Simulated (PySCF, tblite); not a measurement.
# CH8F3P3Si2: infrared bands, NMR shifts, electronic excitations and core binding energies in gas and solvents

Aim: compute the infrared bands, NMR shifts, electronic excitations and core binding energies of CH8F3P3Si2 (`FC(F)(F)P([SiH3])PP[SiH3]`), and see what a dielectric continuum does where one was used.

Computed with tblite 0.8.0 and PySCF 2.14.0, with density-fitted response routines of our own, on a single molecule, in the gas phase or a continuum. Atoms are numbered from 0 throughout.

### Step 1. The molecule as given

17 atoms, charge 0, multiplicity 1; geometry from: force field or distance geometry start.

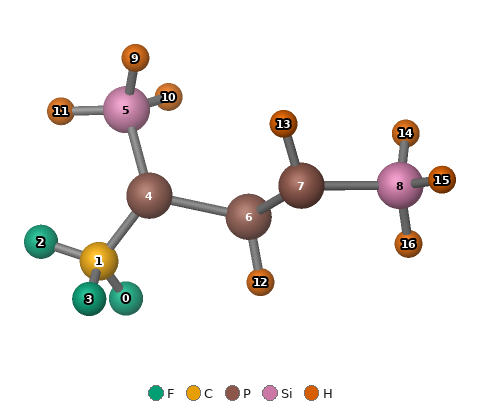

As it starts; fluorine teal, carbon amber, phosphorus brown, silicon pink, hydrogen orange, atoms numbered.

### Step 2. Geometry optimisation with GFN2-xTB

The job: settings as JSON, then the geometry in Å.

```
{"job": {"kind": "relax", "xc": "GFN2-xTB", "basis": "xTB"}, "charge": 0, "multiplicity": 1}
F     -1.945800    -2.450000    -1.066900
C     -2.367300    -1.953500     0.136300
F     -3.720600    -1.743200     0.171500
F     -2.141500    -2.967100     1.063100
P     -1.424700    -0.446000     0.636900
Si    -2.475000     1.422000     0.133600
P      0.634500    -0.418100    -0.121400
P      2.095400     0.163400     1.447800
Si     3.940000     0.709300     0.345800
H     -2.203700     2.377400     1.237400
H     -1.959900     2.063100    -1.092100
H     -3.930100     1.171600     0.039100
H      1.037500    -1.688700    -0.688800
H      1.629300     1.304100     2.200000
H      3.622700     1.981300    -0.363000
H      5.092000     0.827400     1.235300
H      4.110100    -0.341000    -0.675000
```

The run is started by

```console
OMP_NUM_THREADS=1 python probes_run.py task.json out
```

One launch serves the whole session: the jobs run in the order shown.

The log of the run:

```text
step      E/eV     max force
  0    -854.55000    2.336
  1    -854.90814    1.925
  2    -855.37699    1.684
  3    -855.52991    0.965
  4    -855.70434    1.025
  5    -855.79339    0.872
  6    -855.91127    0.879
  7    -855.96335    0.557
  8    -856.01616    0.554
  9    -856.04394    0.599
 10    -856.07444    0.434
 11    -856.09805    0.578
 12    -856.12707    0.600
 13    -856.16081    0.555
 14    -856.19884    0.514
 15    -856.23022    0.376
 16    -856.25006    0.312
 17    -856.26224    0.241
 18    -856.27452    0.273
 19    -856.28666    0.271
 20    -856.29688    0.224
 21    -856.30376    0.199
 22    -856.30844    0.165
 23    -856.31186    0.138
 24    -856.31490    0.136
 25    -856.31787    0.164
 26    -856.32137    0.236
 27    -856.32600    0.253
 28    -856.33104    0.199
 29    -856.33470    0.142
 30    -856.33693    0.115
 31    -856.33890    0.127
 32    -856.34179    0.189
 33    -856.34667    0.252
 34    -856.35306    0.245
 35    -856.35912    0.167
 36    -856.36366    0.146
 37    -856.36714    0.159
 38    -856.37189    0.238
 39    -856.37988    0.290
 40    -856.39107    0.307
 41    -856.39949    0.341
 42    -856.40280    0.522
 43    -856.41203    0.201
 44    -856.41706    0.176
 45    -856.42117    0.182
 46    -856.42393    0.189
 47    -856.42728    0.177
 48    -856.43105    0.132
 49    -856.43474    0.132
 50    -856.43725    0.120
 51    -856.43855    0.170
 52    -856.43993    0.085
 53    -856.44113    0.071
 54    -856.44260    0.103
 55    -856.44434    0.123
 56    -856.44592    0.103
 57    -856.44712    0.076
 58    -856.44795    0.067
 59    -856.44871    0.107
 60    -856.44953    0.080
 61    -856.45060    0.089
 62    -856.45196    0.125
 63    -856.45365    0.135
 64    -856.45551    0.091
 65    -856.45664    0.065
 66    -856.45728    0.056
 67    -856.45806    0.088
 68    -856.45955    0.136
 69    -856.46183    0.153
 70    -856.46405    0.114
 71    -856.46522    0.062
 72    -856.46580    0.053
 73    -856.46637    0.064
 74    -856.46720    0.093
 75    -856.46837    0.103
 76    -856.46978    0.101
 77    -856.47125    0.110
 78    -856.47268    0.092
 79    -856.47388    0.092
 80    -856.47490    0.071
 81    -856.47561    0.052
 82    -856.47626    0.062
 83    -856.47698    0.072
 84    -856.47809    0.080
 85    -856.47953    0.087
 86    -856.48133    0.098
 87    -856.48310    0.090
 88    -856.48438    0.075
 89    -856.48514    0.064
 90    -856.48572    0.054
 91    -856.48622    0.091
 92    -856.48694    0.058
 93    -856.48778    0.050
 94    -856.48863    0.052
 95    -856.48895    0.044
 96    -856.48943    0.049
 97    -856.48994    0.064
 98    -856.49062    0.073
 99    -856.49121    0.058
100    -856.49165    0.040
101    -856.49197    0.034
102    -856.49227    0.039
103    -856.49259    0.040
104    -856.49293    0.033
105    -856.49321    0.032
106    -856.49344    0.037
107    -856.49366    0.041
108    -856.49400    0.053
109    -856.49468    0.070
110    -856.49546    0.067
111    -856.49619    0.066
112    -856.49687    0.053
113    -856.49750    0.054
114    -856.49828    0.066
115    -856.49928    0.084
116    -856.50050    0.102
117    -856.50173    0.101
118    -856.50264    0.128
119    -856.50413    0.091
120    -856.50507    0.053
121    -856.50545    0.052
122    -856.50586    0.041
123    -856.50617    0.034
124    -856.50641    0.031
125    -856.50659    0.037
126    -856.50671    0.030
127    -856.50695    0.029
128    -856.50720    0.042
129    -856.50751    0.045
130    -856.50777    0.050
131    -856.50817    0.052
132    -856.50854    0.042
133    -856.50895    0.040
134    -856.50929    0.041
135    -856.50962    0.047
136    -856.50997    0.048
137    -856.51037    0.052
138    -856.51084    0.058
139    -856.51147    0.070
140    -856.51234    0.071
141    -856.51343    0.060
142    -856.51447    0.058
143    -856.51515    0.041
144    -856.51501    0.103
145    -856.51573    0.037
146    -856.51592    0.034
147    -856.51670    0.044
148    -856.51708    0.042
149    -856.51780    0.053
150    -856.51819    0.043
151    -856.51841    0.031
152    -856.51856    0.036
153    -856.51871    0.021
154    -856.51888    0.024
155    -856.51903    0.025
156    -856.51918    0.024
157    -856.51934    0.024
158    -856.51954    0.030
159    -856.51985    0.041
160    -856.52020    0.051
161    -856.52053    0.043
162    -856.52083    0.043
163    -856.52112    0.042
164    -856.52141    0.037
165    -856.52170    0.034
166    -856.52191    0.037
167    -856.52205    0.032
168    -856.52220    0.034
169    -856.52236    0.030
170    -856.52271    0.038
171    -856.52293    0.042
172    -856.52335    0.055
173    -856.52375    0.067
174    -856.52424    0.065
175    -856.52469    0.055
176    -856.52491    0.061
177    -856.52530    0.035
178    -856.52543    0.021
179    -856.52552    0.022
180    -856.52557    0.020
181    -856.52568    0.023
182    -856.52579    0.024
183    -856.52591    0.021
184    -856.52599    0.014
185    -856.52604    0.013
186    -856.52608    0.013
187    -856.52611    0.012
188    -856.52615    0.013
189    -856.52617    0.009
```

Step by step: (not every step is listed)

```tsv
step	energy from step 0 (eV)	largest force (eV/Å)
0	0.0000	2.3360
1	-0.3581	1.9249
2	-0.8270	1.6842
3	-0.9799	0.9652
4	-1.1543	1.0254
5	-1.2434	0.8722
6	-1.3613	0.8790
7	-1.4134	0.5575
8	-1.4662	0.5540
25	-1.7679	0.1637
42	-1.8528	0.5217
59	-1.8987	0.1071
76	-1.9198	0.1009
93	-1.9378	0.0503
110	-1.9455	0.0673
127	-1.9570	0.0293
144	-1.9650	0.1030
161	-1.9705	0.0434
178	-1.9754	0.0208
184	-1.9760	0.0140
185	-1.9760	0.0127
186	-1.9761	0.0134
187	-1.9761	0.0121
188	-1.9762	0.0126
189	-1.9762	0.0094
```

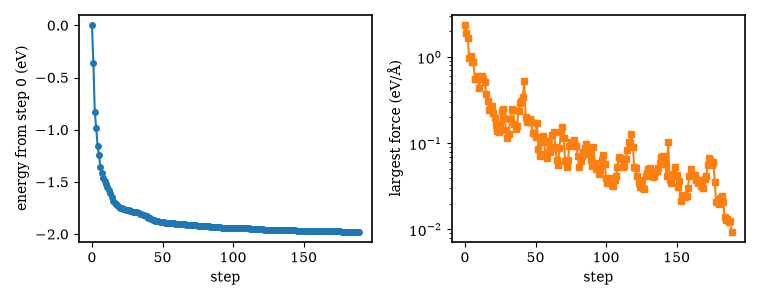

Energy and force, step by step.

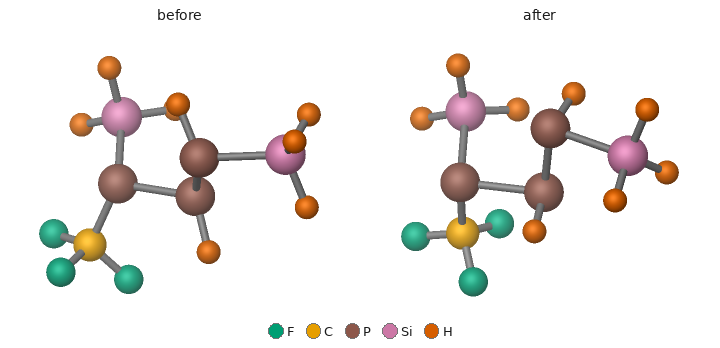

Before and after, at one scale.

Distances of close pairs at the start and the end, largest changes first:

```tsv
bond	before (Å)	after (Å)	change (Å)
P4–Si5	2.201	2.270	+0.069
P6–P7	2.221	2.164	-0.057
P7–H13	1.444	1.391	-0.053
C1–F3	1.392	1.340	-0.052
P6–H12	1.449	1.400	-0.049
P7–Si8	2.217	2.253	+0.036
C1–F2	1.370	1.342	-0.028
Si8–H14	1.490	1.465	-0.025
```

The final coordinates are the input of the step that follows.

### Step 3. Harmonic vibrations with GFN2-xTB

The job: settings as JSON, then the geometry in Å.

```
{"job": {"kind": "ir", "xc": "GFN2-xTB", "basis": "xTB"}, "charge": 0, "multiplicity": 1}
F     -2.213796    -1.051406    -1.428425
C     -2.154084    -1.685007    -0.241658
F     -3.425277    -1.952148     0.095972
F     -1.563513    -2.863895    -0.479469
P     -1.280389    -0.737721     1.112280
Si    -2.283740     1.240622     0.630096
P      0.527844    -0.514118    -0.065637
P      1.599968     0.788068     1.290318
Si     3.634713     0.473099     0.375284
H     -1.845669     2.130663     1.705640
H     -1.865492     1.743644    -0.683022
H     -3.717386     0.956673     0.677008
H      1.109934    -1.683350     0.438423
H      1.301110     1.929556     0.554170
H      3.607517     0.509641    -1.088886
H      4.452064     1.561346     0.909125
H      4.109197    -0.833638     0.838332
```

The log of the run:

```text
mode    cm-1     km/mol
  1      27.7      0.25
  2      31.9      1.51
  3      44.4      0.32
  4      54.4      0.89
  5      84.2      0.06
  6      91.8      0.32
  7      97.6      0.23
  8     112.1      1.20
  9     138.9      3.57
 10     146.1      1.19
 11     258.5      4.22
 12     264.0      0.53
 13     415.5     35.19
 14     439.7     19.22
 15     450.7     41.14
 16     463.9     11.16
 17     472.3      9.63
 18     475.0     32.68
 19     483.6      7.61
 20     493.8     11.76
 21     524.7     23.78
 22     537.8     21.36
 23     549.4     10.68
 24     624.7      2.87
 25     678.3     33.29
 26     686.8     52.62
 27     724.5    217.36
 28     733.0    725.10
 29     742.8    212.17
 30     744.4    172.21
 31     758.8     72.57
 32     768.9    106.81
 33     780.8     46.21
 34     870.1      3.37
 35    1024.5    209.03
 36    1047.4    197.81
 37    1076.9    274.27
 38    2227.6     76.80
 39    2232.0     17.16
 40    2238.7     45.02
 41    2243.9    178.06
 42    2264.7    127.33
 43    2273.3    249.35
 44    2277.7    208.73
 45    2283.7    190.72
```

Which atoms move in the most intense modes:

```tsv
cm⁻¹	km/mol	atoms
724	217.4	H11 39 %, H9 26 %, H10 24 %
733	725.1	H9 30 %, H11 30 %, H16 12 %, H15 10 %
743	212.2	H16 25 %, H15 19 %, H14 14 %, H9 14 %
1024	209.0	C1 72 %, F0 21 %
1047	197.8	C1 71 %, F3 15 %, F2 13 %
1077	274.3	C1 69 %, F3 12 %, F2 12 %
2273	249.3	H15 89 %
2278	208.7	H13 52 %, H11 24 %
```

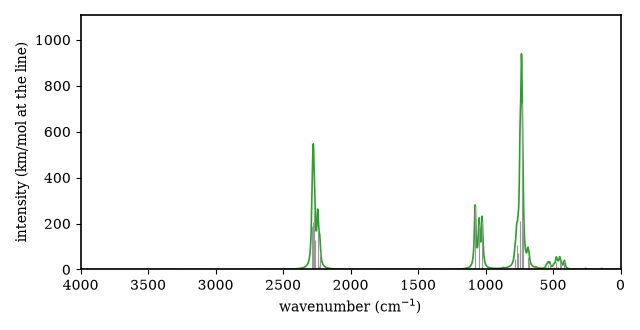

The infrared spectrum from these modes, unscaled. Lines are broadened to a width of 14 cm⁻¹ (Lorentzian).

### Step 4. Geometry optimisation at PBE0-D3(BJ)/def2-SVP

The job: settings as JSON, then the geometry in Å.

```
{"job": {"xc": "PBE0", "basis": "def2-SVP", "d3": "d3bj", "grid": 1, "shake": 0.01, "kind": "geom"}, "charge": 0, "multiplicity": 1}
F     -2.193390    -1.076960    -1.424240
C     -2.159760    -1.689530    -0.243810
F     -3.445480    -1.954470     0.087320
F     -1.530280    -2.861640    -0.483000
P     -1.283200    -0.744400     1.101730
Si    -2.287650     1.245440     0.627710
P      0.537420    -0.516120    -0.065390
P      1.615430     0.793520     1.285270
Si     3.632880     0.478500     0.394630
H     -1.848370     2.128230     1.715660
H     -1.874360     1.740730    -0.674200
H     -3.711580     0.957590     0.683710
H      1.081650    -1.673140     0.428830
H      1.284420     1.932320     0.561180
H      3.603070     0.498880    -1.088620
H      4.451540     1.575400     0.916600
H      4.111140    -0.822520     0.836280
```

The log of the run:

```text
step   0  E = -1943.78728947  max force = 0.031603
step   1  E = -1943.79705745  max force = 0.009327
step   2  E = -1943.79789832  max force = 0.004529
step   3  E = -1943.79828311  max force = 0.001442
step   4  E = -1943.79838440  max force = 0.001717
step   5  E = -1943.79850005  max force = 0.001480
step   6  E = -1943.79852990  max force = 0.000755
step   7  E = -1943.79854784  max force = 0.000745
step   8  E = -1943.79865817  max force = 0.001328
step   9  E = -1943.79887106  max force = 0.001460
step  10  E = -1943.79900894  max force = 0.001138
step  11  E = -1943.79906360  max force = 0.000753
step  12  E = -1943.79908614  max force = 0.000622
step  13  E = -1943.79912582  max force = 0.000255
step  14  E = -1943.79912986  max force = 0.000233
optimisation converged
```

It took 4.4 min on 1 thread of AMD EPYC 7R43, shared host; peak memory 0.91 GiB.

Relaxation path:

```tsv
step	energy from step 0 (eV)	largest force component (eV/Å)
0	0.0000	1.6251
1	-0.2658	0.4796
2	-0.2887	0.2329
3	-0.2992	0.0742
4	-0.3019	0.0883
5	-0.3051	0.0761
6	-0.3059	0.0388
7	-0.3064	0.0383
8	-0.3094	0.0683
9	-0.3152	0.0751
10	-0.3189	0.0585
11	-0.3204	0.0387
12	-0.3210	0.0320
13	-0.3221	0.0131
14	-0.3222	0.0120
```

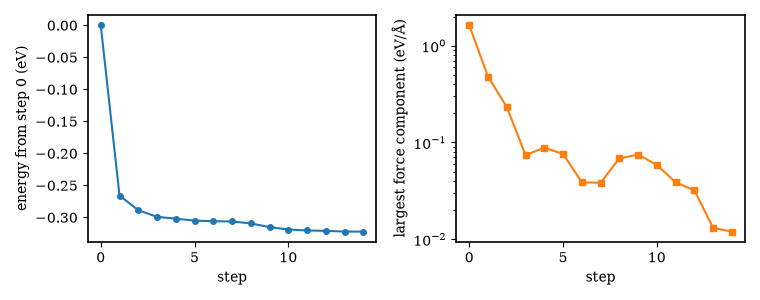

Energy and largest force along the relaxation.

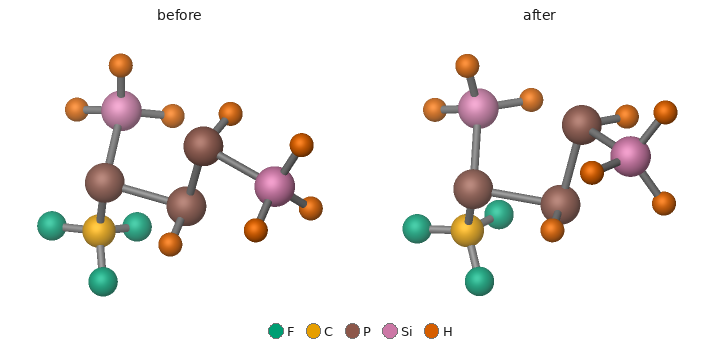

Before and after, at one scale.

Close pairs (by a distance rule), those that changed most:

```tsv
bond	before (Å)	after (Å)	change (Å)
P6–P7	2.168	2.243	+0.074
P4–P6	2.175	2.242	+0.068
P6–H12	1.371	1.430	+0.060
Si5–H10	1.453	1.493	+0.040
P7–H13	1.390	1.428	+0.039
Si5–H11	1.454	1.492	+0.038
Si8–H16	1.455	1.492	+0.037
C1–P4	1.863	1.900	+0.036
```

The next job starts from the end point, and lists it.

```tsv
at the end point	value
point group (found at 0.08 Å tolerance)	C1
rotational constants (GHz, main isotopes)	1.373, 0.380, 0.329
dipole moment (D)	2.63
```

### Step 5. NMR shieldings: PBE0/pcSseg-1

The job: settings as JSON, then the geometry in Å.

```
{"job": {"kind": "nmr", "xc": "PBE0", "basis": "pcSseg-1"}, "charge": 0, "multiplicity": 1}
F     -2.422081    -1.033846    -1.532240
C     -2.167550    -1.858917    -0.508224
F     -3.345124    -2.261356    -0.026711
F     -1.540065    -2.924188    -1.010057
P     -1.134133    -1.091224     0.888693
Si    -2.181323     0.933744     0.859063
P      0.647812    -0.610918    -0.384904
P      1.249815     1.285995     0.648711
Si     3.459458     0.813248     0.784569
H     -1.860057     1.645777     2.125799
H     -1.789547     1.759453    -0.321044
H     -3.638522     0.616455     0.811276
H      1.531782    -1.452037     0.361650
H      1.366275     2.051452    -0.551617
H      3.971439     0.143042    -0.449493
H      4.194767     2.092386     1.010302
H      3.640352    -0.096979     1.952933
```

Level: GIAO PBE0/pcSseg-1 NMR shielding, non-relativistic, gas phase.

The log of the run:

```text
coarse grid: 17424 points
cycle   1  E = -1944.2532585080  dE =  7.536e-01  |g| = 8.528e-01  |ddm| = 3.799e+00
cycle   2  E = -1944.1132508254  dE =  1.400e-01  |g| = 1.300e+00  |ddm| = 1.073e+00
cycle   3  E = -1944.3764062189  dE = -2.632e-01  |g| = 5.216e-02  |ddm| = 6.654e-01
cycle   4  E = -1944.3768403948  dE = -4.342e-04  |g| = 3.000e-02  |ddm| = 1.164e-01
cycle   5  E = -1944.3771166922  dE = -2.763e-04  |g| = 7.396e-03  |ddm| = 5.630e-02
cycle   6  E = -1944.3771316262  dE = -1.493e-05  |g| = 1.502e-03  |ddm| = 1.233e-02
cycle   7  E = -1944.3771321689  dE = -5.427e-07  |g| = 4.814e-04  |ddm| = 2.568e-03
final grid: 148632 points
cycle   8  E = -1944.4477113583  dE = -3.846e-05  |g| = 5.148e-03  |ddm| = 2.941e-02
cycle   9  E = -1944.4477078561  dE =  3.502e-06  |g| = 6.862e-03  |ddm| = 9.964e-03
cycle  10  E = -1944.4477167974  dE = -8.941e-06  |g| = 5.411e-04  |ddm| = 5.284e-03
cycle  11  E = -1944.4477168512  dE = -5.385e-08  |g| = 2.002e-04  |ddm| = 8.795e-04
cycle  12  E = -1944.4477168592  dE = -8.028e-09  |g| = 5.646e-05  |ddm| = 2.877e-04
cycle  13  E = -1944.4477168602  dE = -9.486e-10  |g| = 1.035e-05  |ddm| = 9.920e-05
converged SCF energy = -1944.4477168602

GIAO shielding tensors (ppm)
atom      isotropic    diamagn.    paramagn.     s11        s22        s33       span
  0 F      232.800     477.506    -244.707    156.218    220.727    321.455    165.237
  1 C       45.359     254.918    -209.559     35.620     41.799     58.657     23.037
  2 F      238.482     470.173    -231.691    155.533    235.888    324.025    168.491
  3 F      234.971     475.274    -240.303    156.268    228.006    320.638    164.370
  4 P      407.513     968.310    -560.798    293.831    337.880    590.826    296.995
  5 Si     422.479     879.156    -456.677    395.808    425.190    446.440     50.632
  6 P      455.279     967.928    -512.649    335.035    479.417    551.385    216.350
  7 P      570.011     969.267    -399.256    496.312    553.119    660.601    164.289
  8 Si     420.716     879.264    -458.548    395.600    404.197    462.350     66.749
  9 H       26.898      28.553      -1.656     22.927     25.305     32.461      9.534
 10 H       27.024      28.931      -1.906     23.867     26.234     30.973      7.106
 11 H       26.909      28.151      -1.242     22.831     25.565     32.331      9.501
 12 H       27.683      32.037      -4.354     20.896     28.338     33.814     12.918
 13 H       29.024      31.131      -2.107     22.972     26.774     37.325     14.353
 14 H       26.997      28.112      -1.115     22.845     25.725     32.420      9.574
 15 H       26.960      27.535      -0.574     22.975     24.173     33.734     10.759
 16 H       27.182      28.611      -1.428     23.515     25.536     32.496      8.981
```

Run time: 40 s. Hardware: 1 thread of AMD EPYC 7R43, shared host; peak memory 1.1 GiB.

The references, computed at this level on geometries of the same kind, shield at (ppm): 1H TMS 31.27, 13C TMS 184.4, 29Si TMS 352.0, 19F CFCl3 177.2, 31P H3PO4 310.1. Their shielding less the atom's gives the shift. The references are single molecules in the gas phase, so shifts against H2O, NH3, PH3, H3PO4 or CFCl3 are not on the usual liquid scales and can be off by tens of ppm. Atoms listed in one row are averaged.

```tsv
atoms	environment	σ (ppm)	δ (ppm)	δ scaled to CDCl3
C1	CF3 carbon	45.4	139.0	134.5
H9, H10, H11	hydrogen on a silicon bonded to P	26.94	4.32	–
H14, H15, H16	hydrogen on a silicon bonded to P	27.05	4.22	–
H12	hydrogen on a phosphorus bonded to 2 P	27.68	3.58	–
H13	hydrogen on a phosphorus bonded to P, Si	29.02	2.24	–
F0, F2, F3	fluorine of a CF3 group	235.4	-58.2	–
P4	phosphorus bonded to C, P, Si	407.5	-97.4	–
P6	phosphorus bonded to 2 P, H	455.3	-145.1	–
P7	phosphorus bonded to P, Si, H	570.0	-259.9	–
Si8	silicon bonded to P, 3 H	420.7	-68.7	–
Si5	silicon bonded to P, 3 H	422.5	-70.5	–
```

The scaled column applies a straight-line fit of computed shieldings to shifts measured in CDCl3, and one for carbons that bear F (root-mean-square error 0.21 ppm for H, 2.0 ppm for C).

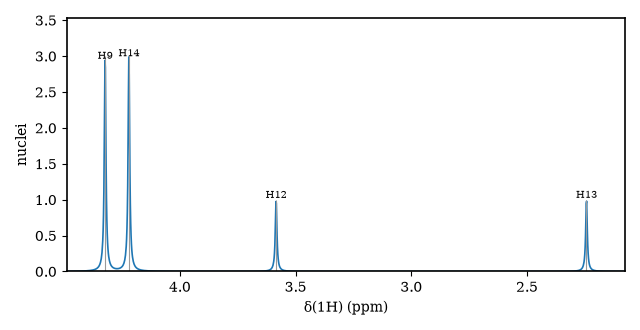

1H lines at the computed shifts, without couplings. Lines are broadened to a width of 0.01 ppm (Lorentzian).

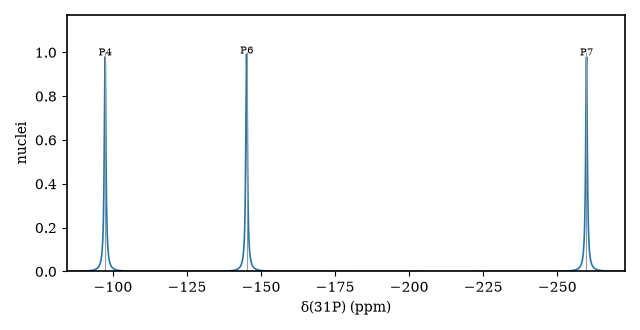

31P lines at the computed shifts, without couplings. Lines are broadened to a width of 0.65 ppm (Lorentzian).

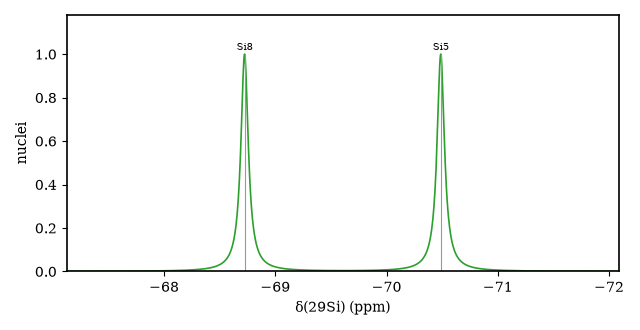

29Si lines at the computed shifts, without couplings. Lines are broadened to a width of 0.08 ppm (Lorentzian).

Charges from the same density, by scheme (e):

```tsv
atoms	Mulliken	IAO	Hirshfeld	ESP fit
F0, F2, F3	-0.26	-0.28	-0.09	-0.14
C1	0.62	0.64	0.20	0.42
P4	-0.17	0.02	-0.02	-0.19
Si5	0.35	0.39	0.23	0.30
P6	-0.07	0.03	0.03	-0.19
P7	-0.29	-0.12	0.00	-0.21
Si8	0.31	0.41	0.26	0.30
```

Mulliken charges:

F0 -0.26; C1 0.62; F2 -0.26; F3 -0.26; P4 -0.17; Si5 0.35; P6 -0.07; P7 -0.29; Si8 0.31; H9 -0.02; H10 -0.04; H11 -0.03; H12 0.12; H13 0.11; H14 -0.04; H15 -0.05; H16 -0.04

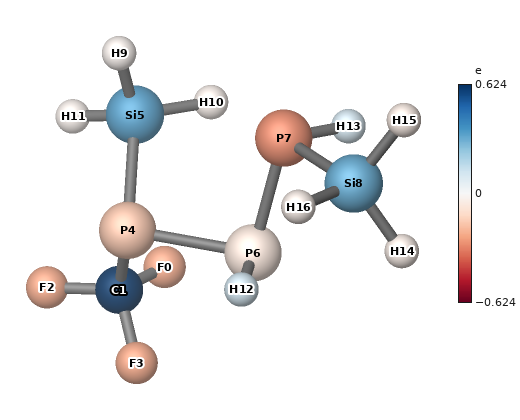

Mulliken charges, as colours on the atoms.

Mayer bond orders: F0–C1 0.97, C1–F2 0.99, C1–F3 0.99, C1–P4 0.89, P4–Si5 0.82, P4–P6 0.95, P6–P7 0.97, P7–Si8 0.92.

(Continued in part 2 of 3.)
